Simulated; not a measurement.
# TePtSe monolayer, Janus: phonons and vibrational spectra, part 3 of 3

How does TePtSe monolayer, Janus vibrate, and is this structure a minimum?

DFT PBEsol, scalar-relativistic, plane waves, PAW.

So far. Step 4 (Relaxing to small forces for the phonons): The largest force component left is 0.19 meV/Å, within the tolerances set. Step 5 (Linear response at the zone centre): Before it was imposed, the acoustic sum rule was missed by 7.9e-5 eV/Å² and the charge sum rule by 0.0016 e. Small misses are needed for a sound result but don't prove that mesh and cutoff are converged. The lowest optical mode is real, 152 cm⁻¹.

## 6. Response at finite wavevector (continued)

The partial phonon density of states has structure finer than the step of the table below, so its rows give means over 20 cm⁻¹, whole bins alone (the curve runs from -21.5 to 226 cm⁻¹). Peaks (cm⁻¹: height): Pt 68.7: 0.0221, 157.3: 0.0153, 176.0: 0.0223, 193.1: 0.105; Se 155.8: 0.0882, 177.5: 0.0585, 199.3: 0.0674; Te 68.7: 0.0170, 118.4: 0.0261, 155.8: 0.0524, 176.0: 0.0740, 191.5: 0.0444.

Phonopy on the run's constants, 17x17x1 mesh, Gaussian sigma 2.0 cm-1. Interpolated from a 3×3×1 q mesh. Table of partial phonon density of states by wavenumber; means over each step; values in 1/cm⁻¹/cell:

| wavenumber (cm⁻¹) | Pt | Se | Te |
| --- | --- | --- | --- |
| 0 | 0.00246 | 0.00107 | 0.00169 |
| 20 | 0.00531 | 0.00231 | 0.00376 |
| 40 | 0.00942 | 0.00402 | 0.00693 |
| 60 | 0.0173 | 0.00662 | 0.0128 |
| 80 | 0.0107 | 0.00364 | 0.00921 |
| 100 | 0.00994 | 0.00319 | 0.0118 |
| 120 | 0.00710 | 0.00139 | 0.0164 |
| 140 | 4.1e-4 | 0.00532 | 0.00355 |
| 160 | 0.00860 | 0.0484 | 0.0339 |
| 180 | 0.0232 | 0.0274 | 0.0321 |
| 200 | 0.0537 | 0.0456 | 0.0169 |

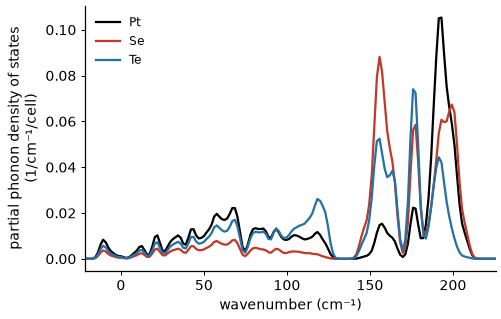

Partial phonon density of states, plotted against wavenumber.

Symmetry leaves 3 wavevectors to solve. The lowest mode among them, the acoustic zeros apart, lies at q = (0, 0.333, 0) and is real, 47.0 cm⁻¹. Between them the interpolated path dips to 11i cm⁻¹.

## 7. Another isotope, element Se, natural mass 78.971 amu

An isotope changes the mass and not the force constants, so no new electronic calculation is needed; the shifts show which modes move this element.

The same force constants with the mass of Se changed from 78.971 to 81.917 u (phonopy, no LO-TO term). Both lists are sorted by frequency; levels can cross, so a row need not hold one and the same mode. Modes under 3 cm⁻¹ are left out. Isotope shifts, by row:

```
              q  rank  natural mass (cm⁻¹)  changed mass (cm⁻¹)
          0 0 0     4                151.6                150.3
          0 0 0     5                151.6                150.3
          0 0 0     6                173.5                172.6
          0 0 0     7                198.6                197.4
          0 0 0     8                198.6                197.4
          0 0 0     9                209.5                207.5
     0 0.3333 0     1                47.03                46.86
     0 0.3333 0     2                67.01                66.79
     0 0.3333 0     3                103.5                103.1
     0 0.3333 0     4                151.6                150.1
     0 0.3333 0     5                164.8                163.5
     0 0.3333 0     6                179.9                178.3
     0 0.3333 0     7                190.3                189.6
     0 0.3333 0     8                192.7                191.7
     0 0.3333 0     9                201.2                199.2
0.3333 0.3333 0     1                64.68                64.47
0.3333 0.3333 0     2                111.4                111.3
0.3333 0.3333 0     3                117.9                117.8
0.3333 0.3333 0     4                157.2                154.9
0.3333 0.3333 0     5                157.5                155.9
0.3333 0.3333 0     6                179.1                177.8
0.3333 0.3333 0     7                181.3                  180
0.3333 0.3333 0     8                189.7                189.2
0.3333 0.3333 0     9                194.3                192.8
```

A mode of this element alone would shift by -1.81 %. The highest zone-centre frequency without the field goes from 209.5 to 207.5 cm⁻¹ (-1.0 %). The product of the frequency ratios over all optical modes at Γ is 0.957; the product rule, (m/m′)^(3k/2) (M′/M)^(3/2) with k = 1 such atoms and M the mass of the cell, gives 0.957.

## 8. Isotope substitution, element Te, natural mass 127.6 amu

The same for Te, from 127.60 to 129.91 u.

The same force constants with the mass of Te changed from 127.600 to 129.906 u (phonopy, no LO-TO term). Both lists are sorted by frequency; levels can cross, so a row need not hold one and the same mode. Modes under 3 cm⁻¹ are left out. Isotope shifts, by row:

| q | rank | natural mass (cm⁻¹) | changed mass (cm⁻¹) |
| --- | --- | --- | --- |
| 0 0 0 | 4 | 151.6 | 150.9 |
| 0 0 0 | 5 | 151.6 | 150.9 |
| 0 0 0 | 6 | 173.5 | 172.5 |
| 0 0 0 | 7 | 198.6 | 198.3 |
| 0 0 0 | 8 | 198.6 | 198.3 |
| 0 0 0 | 9 | 209.5 | 209.4 |
| 0 0.3333 0 | 1 | 47.03 | 46.89 |
| 0 0.3333 0 | 2 | 67.01 | 66.78 |
| 0 0.3333 0 | 3 | 103.5 | 103 |
| 0 0.3333 0 | 4 | 151.6 | 151 |
| 0 0.3333 0 | 5 | 164.8 | 164.2 |
| 0 0.3333 0 | 6 | 179.9 | 179.1 |
| 0 0.3333 0 | 7 | 190.3 | 190 |
| 0 0.3333 0 | 8 | 192.7 | 192.3 |
| 0 0.3333 0 | 9 | 201.2 | 201.1 |
| 0.3333 0.3333 0 | 1 | 64.68 | 64.49 |
| 0.3333 0.3333 0 | 2 | 111.4 | 110.7 |
| 0.3333 0.3333 0 | 3 | 117.9 | 117.3 |
| 0.3333 0.3333 0 | 4 | 157.2 | 156.9 |
| 0.3333 0.3333 0 | 5 | 157.5 | 157.2 |
| 0.3333 0.3333 0 | 6 | 179.1 | 178.2 |
| 0.3333 0.3333 0 | 7 | 181.3 | 181.2 |
| 0.3333 0.3333 0 | 8 | 189.7 | 189.3 |
| 0.3333 0.3333 0 | 9 | 194.3 | 194.2 |

A mode of this element alone would shift by -0.89 %. The highest zone-centre frequency without the field goes from 209.5 to 209.4 cm⁻¹ (-0.0 %). The product of the frequency ratios over all optical modes at Γ is 0.982; the product rule, (m/m′)^(3k/2) (M′/M)^(3/2) with k = 1 such atoms and M the mass of the cell, gives 0.982.

## 9. Summary of results

```json
{
  "space group after relaxation (within 0.01 Å)": "P3m1",
  "area per atom": "4.26 Å²",
  "gap on the k-mesh": "1.02 eV",
  "highest optical mode at the zone centre (no LO-TO term)": "209 cm⁻¹",
  "lowest optical zone-centre mode": "152 cm⁻¹",
  "largest Born charge (third of the trace)": "1.19 e",
  "lowest mode on the q mesh (acoustic modes at Γ apart)": "47.0 cm⁻¹",
  "highest frequency on the path or at a solved wavevector": "210 cm⁻¹",
  "imaginary modes on the 3×3×1 q mesh": "none"
}
```

In words: No mode is imaginary at the 3 irreducible wavevectors solved, but between them the interpolated path dips to 10.7i cm⁻¹, so stability is not settled. Without the field, the optical modes at Γ span 152 to 209 cm⁻¹. The strongest infrared line is at 199 cm⁻¹. Averaged over orientations, the strongest Raman line at 532 nm and 300 K is at 152 cm⁻¹. The tensors are the static, non-resonant ones, while 532 nm light (2.33 eV) lies above the computed gap. In a sheet or slab the interpolated bending branch near Γ is rough, since the rotational sum rule isn't imposed. Dielectric tensors refer to the cell with its vacuum. The program warns that the interpolation holds no quadrupole term, so branches close to Γ can be off in this crystal. Spin-orbit coupling is left out, which can matter for the heavy elements here. The starting cell was built on a prototype and not taken from a measurement. These are harmonic frequencies at zero temperature: anharmonic shifts, linewidths and thermal expansion are left out.

Wall times in the study that this comes from, which may hold more runs than are used here (PBEsol, TePtSe, 3 atoms, cutoff 420 eV), all on 8 threads of Arm Neoverse V2, shared host:

| run | k-mesh | q-mesh | runs | wall time |
| --- | --- | --- | --- | --- |
| SCF | 6×6×1 | – | 1 | 1.4 s |
| cell relaxation | 6×6×1 | – | 1 | 8.8 s |
| cell relaxation | 9×9×1 | – | 2 | 11 to 13 s each |
| DFPT phonons and Raman tensors | 9×9×1 | – | 1 | 12 min |
| DFPT phonons | 9×9×1 | 3×3×1 | 1 | 2.4 min |

[Logs are printed without paths, hosts, clocks, repeated set-up lines and the standing remarks that a program may print on its own settings, such as how far it seeks lower states.]

[Hosts, paths, dates, database ids (printed as entryN), source tags and the programs' standing remarks are cut or masked in the printed files.]
